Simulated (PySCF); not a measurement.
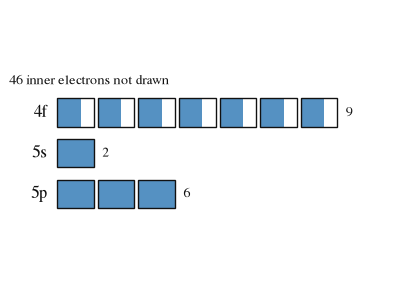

*The outer shells of the nominal configuration: a box for each of the 2l + 1 orbitals, shaded by the share of the shell that is filled, with the electron count at the right.*

Tb²⁺: atomic calculation

Tb²⁺, configuration 1s2 2s2 2p6 3s2 3p6 3d10 4s2 4p6 4d10 4f9 5s2 5p6, multiplicity 6. Computed at this level: unrestricted revPBE, x2c-TZVPPall plus 1 even-tempered diffuse shell per l, spin-free X2C-1e, Gaussian nucleus (PySCF).

## Summary

- outcome: converged
- total energy: −11707.9967 hartree
- ⟨S²⟩: 8.755
- ⟨L²⟩: 24.01
- SCF iterations: 7
- hardware: 1 thread of Arm Neoverse V1, 23 GiB of memory available, shared host
- wall time: 7.7 s

## Remarks

The driver held the occupations shell by shell, and empty f levels lie below the filled 4f. Radii and densities are those of the two-component orbitals, without the picture-change correction, so the innermost s shells come out slightly too small (about 1 % for 1s near Z = 40, more for heavier atoms). ⟨L²⟩ departs from that of the intended term, so the determinant mixes terms.

## The input
```python
from pyscf import gto, scf, dft, mp, cc
import basis_set_exchange as bse
mol = gto.M(atom="Tb 0 0 0", charge=2, spin=5, symmetry="D2h",
            basis=gto.basis.parse(bse.get_basis("x2c-TZVPPall", elements=["Tb"], fmt="nwchem", header=False, augment_diffuse=1)),
            nucmod="G")
mf = dft.UKS(mol, xc="PBE_R,PBE").sfx2c1e()
mf.irrep_nelec = {'Ag': (9, 9), 'B1g': (2, 2), 'B2g': (2, 2), 'B3g': (2, 2), 'Au': (1, 0), 'B1u': (6, 4), 'B2u': (6, 6), 'B3u': (6, 4)}
mf.kernel()
```

The script is an equivalent of what the driver set up; the driver started from orbitals of its own, so the log can be shorter than this script's would be, and it computed the properties (radii, ⟨L²⟩, response) afterwards. It held the occupations shell by shell, which the script's counts by irreducible representation don't always enforce.

Launched within a batch (the task file carries these settings):
```bash
OMP_NUM_THREADS=1 python <driver script> TASK.json OUT
```

## Log (extracts)
```
damping factor = 0
level_shift factor = 0
DIIS = <class 'pyscf.scf.diis.CDIIS'>
diis_start_cycle = 1
diis_space = 10
diis_damp = 0
SCF conv_tol = 1e-09
SCF conv_tol_grad = None
number electrons alpha = 34  beta = 29
XC functionals = PBE_R,PBE
    Y. Zhang and W. Yang.,  Phys. Rev. Lett. 80, 890 (1998)
    J. P. Perdew, K. Burke, and M. Ernzerhof.,  Phys. Rev. Lett. 77, 3865 (1996)
    J. P. Perdew, K. Burke, and M. Ernzerhof.,  Phys. Rev. Lett. 78, 1396 (1997)
cycle= 1 E= -11707.958610442  delta_E= -0.0093  |g|= 0.572  |ddm|= 0.337
cycle= 2 E= -11707.8243558506  delta_E= 0.134  |g|= 1.29  |ddm|= 0.63
cycle= 3 E= -11707.9961540284  delta_E= -0.172  |g|= 0.0611  |ddm|= 0.407
cycle= 4 E= -11707.9967355292  delta_E= -0.000582  |g|= 0.0076  |ddm|= 0.0351
cycle= 5 E= -11707.996743888  delta_E= -8.36e-06  |g|= 0.000314  |ddm|= 0.00372
cycle= 6 E= -11707.9967439044  delta_E= -1.64e-08  |g|= 8.99e-06  |ddm|= 0.000179
cycle= 7 E= -11707.9967439045  delta_E= -3.27e-11  |g|= 1.98e-06  |ddm|= 1.38e-05
converged SCF energy = -11707.9967439045  <S^2> = 8.7548038  2S+1 = 6.0016011
```

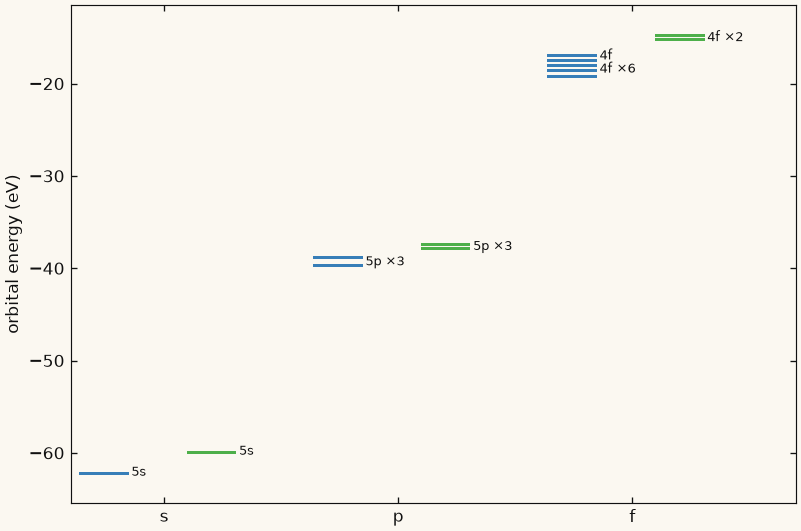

*Orbital energies of the mean field, from the top down to −62.1 eV, by angular momentum, α spin at the left of each column and β at the right; ×n counts the orbitals under one label. Empty levels that the record names by l alone aren't drawn.*

The highest filled orbital is 4f β at −14.8 eV, the lowest empty one f β at −15.0 eV.

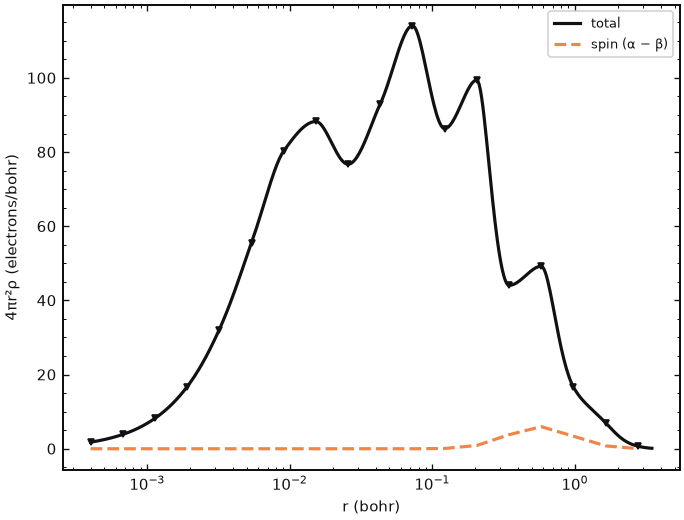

*Spherically averaged radial density 4πr²ρ of the mean field and its spin part; markers are the stored points, which are sparse, and the line is a monotone interpolation between them.*

The largest stored value is 114 electrons/bohr at r = 0.073 bohr. Root-mean-square radii of the shells: 4s 0.576, 4p 0.612, 4d 0.673, 4f 1.03, 5s 1.41, 5p 1.67 bohr.
